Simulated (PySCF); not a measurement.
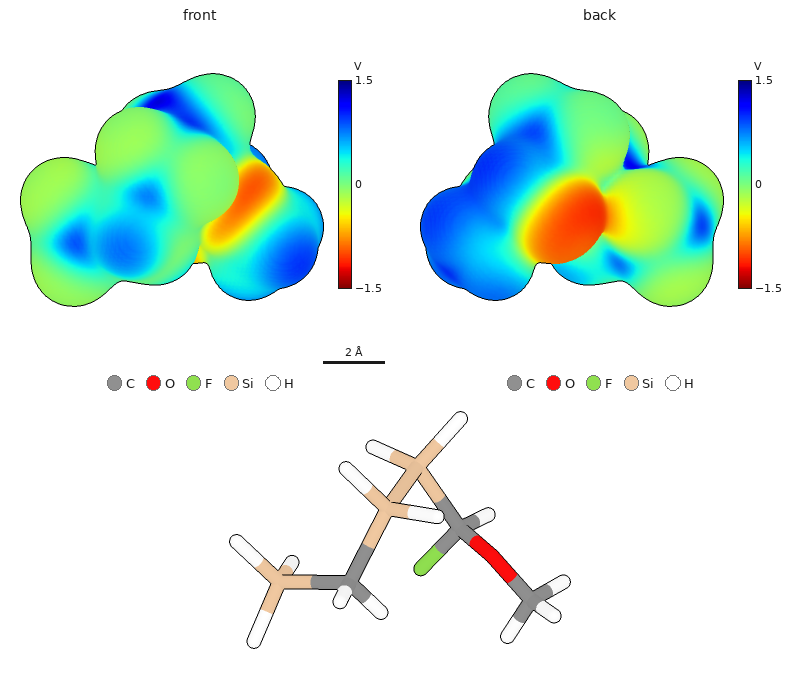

*C3H13FOSi3. The molecular electrostatic potential painted on the density surface at 0.002 e/bohr³, seen from the front and from behind; red is negative and blue positive. The bare structure is drawn below in the same view.*

Geometry: GFN2-xTB.

All numbers below come from PySCF, PBE0/pcSseg-1, SCF density, gas phase, non-relativistic.

```tsv
atom	x (Å)	y (Å)	z (Å)
C	-2.9444	1.1307	-0.2606
O	-1.9339	0.1756	0.0038
C	-1.3625	-0.4087	-1.1047
F	-0.6367	0.5536	-1.8158
Si	-0.1756	-1.7482	-0.3884
Si	0.7888	-0.7613	1.4685
C	1.4970	0.9635	1.0804
Si	2.8852	1.0282	-0.2177
H	-3.7603	0.6789	-0.8356
H	-2.5417	1.9813	-0.8180
H	-3.3152	1.4650	0.7060
H	-2.1215	-0.7555	-1.8237
H	-1.0673	-2.8918	-0.1423
H	0.6663	-2.1445	-1.5256
H	-0.1697	-0.6337	2.5803
H	1.8817	-1.6110	1.9767
H	1.8593	1.4125	2.0064
H	0.6803	1.5997	0.7379
H	3.9955	0.1720	0.2149
H	3.3760	2.4073	-0.3289
H	2.3897	0.5694	-1.5143
```

Question: Which sites attract a positive test charge, and which a negative one?

Answer: A positive charge is drawn to the negative regions and a negative charge to the positive ones. The most negative region (about −1.1 V, or −25 kcal/mol for a unit charge) lies over F4, the most positive (about +1.1 V, or +25 kcal/mol for a unit charge) over Si5, Si6 and Si8.

Question: What dipole moment does the calculation give?

Answer: Its dipole moment is 1.97 D.

Cost: the PBE0/pcSseg-1 NMR shielding run behind this (21 atoms in its input) took 95 s of wall time on one thread of Arm Neoverse N1, with a peak memory of 1.1 GiB. The host was shared, so the time is rough.
